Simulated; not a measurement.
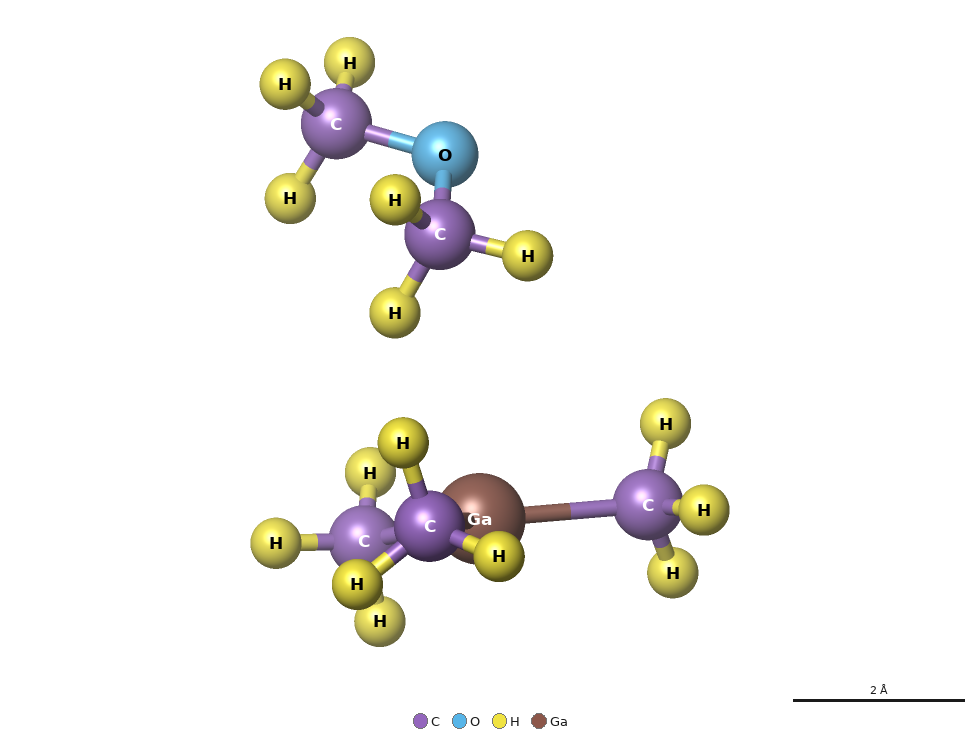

Starting geometry of the run.

Input file:

```yaml
crystal:
  periodic: [false, false, false]
  atoms:
    - {symbol: C, position_ang: [-0.626100, 0.360400, -3.366000]}
    - {symbol: O, position_ang: [-0.670000, -0.777400, -2.543200]}
    - {symbol: C, position_ang: [0.360600, -0.795000, -1.596600]}
    - {symbol: H, position_ang: [-0.717700, 1.280000, -2.771300]}
    - {symbol: H, position_ang: [-1.466300, 0.286000, -4.054600]}
    - {symbol: H, position_ang: [0.312000, 0.402600, -3.934900]}
    - {symbol: H, position_ang: [0.322400, 0.104900, -0.951500]}
    - {symbol: H, position_ang: [0.219400, -1.685100, -0.981100]}
    - {symbol: H, position_ang: [1.348300, -0.831400, -2.077100]}
    - {symbol: C, position_ang: [-0.753900, 1.936200, 1.282000]}
    - {symbol: Ga, position_ang: [0.089500, 0.106500, 1.650300]}
    - {symbol: C, position_ang: [-1.145900, -1.443800, 2.135900]}
    - {symbol: C, position_ang: [2.125700, -0.116700, 1.703200]}
    - {symbol: H, position_ang: [-1.253100, 2.314200, 2.180200]}
    - {symbol: H, position_ang: [-1.511400, 1.875400, 0.494600]}
    - {symbol: H, position_ang: [-0.012200, 2.684400, 0.982500]}
    - {symbol: H, position_ang: [-1.849600, -1.140400, 2.917900]}
    - {symbol: H, position_ang: [-0.595700, -2.316100, 2.501700]}
    - {symbol: H, position_ang: [-1.742500, -1.759900, 1.275600]}
    - {symbol: H, position_ang: [2.615800, 0.794200, 2.058000]}
    - {symbol: H, position_ang: [2.540300, -0.347700, 0.718800]}
    - {symbol: H, position_ang: [2.410400, -0.931300, 2.375800]}
basis:
  gaussian: {orbitals: def2-SVP}
hamiltonian: {xc: pbe, dispersion: d4}
relax: {f_tol: 0.03, max_steps: 250}
```

Command:

```sh
dft run in.yaml --threads 4 --pin off --events-out ev --progress --plain --max-ram 41984MiB --backend cpu
```

What the program printed (its end):

```
mean field -59824.51413432 eV, -2198.5103439241 hartree, gradient 2.6e-5 eV, S^2 0.000000; 1 other end points of the search recorded, 0 dependent functions left out
the calculation of the forces begins
reference -59824.51417847 eV, -2198.5103455465 hartree; 42, 42 occupied and 149, 149 virtual orbitals, 2158 factors
Total energy: -59825.02595211 eV, -2198.5291528812 hartree
Atom 0 at    -0.931297    -0.360217    -1.965499 Å, force     0.007456     0.007949     0.002593 eV/Å
Atom 1 at     0.205237    -0.467961    -1.113092 Å, force    -0.008363     0.002465    -0.009708 eV/Å
Atom 2 at     1.404196     0.020166    -1.706922 Å, force     0.001557     0.008223    -0.003141 eV/Å
Atom 3 at    -1.142820     0.702165    -2.224926 Å, force     0.004400    -0.016770     0.003956 eV/Å
Atom 4 at    -1.792895    -0.781963    -1.416368 Å, force     0.011956     0.005939    -0.002644 eV/Å
Atom 5 at    -0.767060    -0.939936    -2.900622 Å, force    -0.000310     0.003666     0.003129 eV/Å
Atom 6 at     1.321956     1.103127    -1.954232 Å, force    -0.002405    -0.014826     0.003698 eV/Å
Atom 7 at     2.216924    -0.126639    -0.972326 Å, force    -0.014384     0.000162    -0.005438 eV/Å
Atom 8 at     1.633968    -0.549901    -2.634202 Å, force    -0.001651     0.003094     0.003984 eV/Å
Atom 9 at    -0.454077     2.009262     0.737608 Å, force     0.000769     0.008492     0.004470 eV/Å
Atom 10 at    -0.129111     0.056673     1.037513 Å, force     0.006784    -0.004275    -0.017998 eV/Å
Atom 11 at    -1.688283    -1.156922     1.347533 Å, force    -0.016783    -0.011246     0.009019 eV/Å
Atom 12 at     1.654969    -0.533359     1.722639 Å, force     0.000600     0.001410     0.009816 eV/Å
Atom 13 at    -0.611456     2.518442     1.712642 Å, force    -0.002105     0.000466    -0.005663 eV/Å
Atom 14 at    -1.359609     2.202024     0.124795 Å, force     0.005755    -0.002436     0.004109 eV/Å
Atom 15 at     0.408328     2.512089     0.251087 Å, force    -0.006006    -0.005248     0.004629 eV/Å
Atom 16 at    -1.839106    -1.288284     2.441104 Å, force    -0.001697    -0.000428    -0.024951 eV/Å
Atom 17 at    -1.507399    -2.169090     0.926526 Å, force    -0.006596     0.025786     0.013046 eV/Å
Atom 18 at    -2.642788    -0.768504     0.933487 Å, force     0.024008    -0.012325     0.010479 eV/Å
Atom 19 at     2.477982     0.171179     1.481694 Å, force    -0.003692    -0.003216     0.000435 eV/Å
Atom 20 at     1.929664    -1.539335     1.341633 Å, force    -0.002226     0.003473    -0.000112 eV/Å
Atom 21 at     1.612677    -0.613016     2.830127 Å, force     0.002931    -0.000354    -0.003708 eV/Å
Dipole moment:     0.084605    -0.010275    -0.724863 e Å
```

Time and hardware: the calculation behind this (22 atoms in its input) took 2.5 min on 4 threads (processor not recorded). The program was a development build.
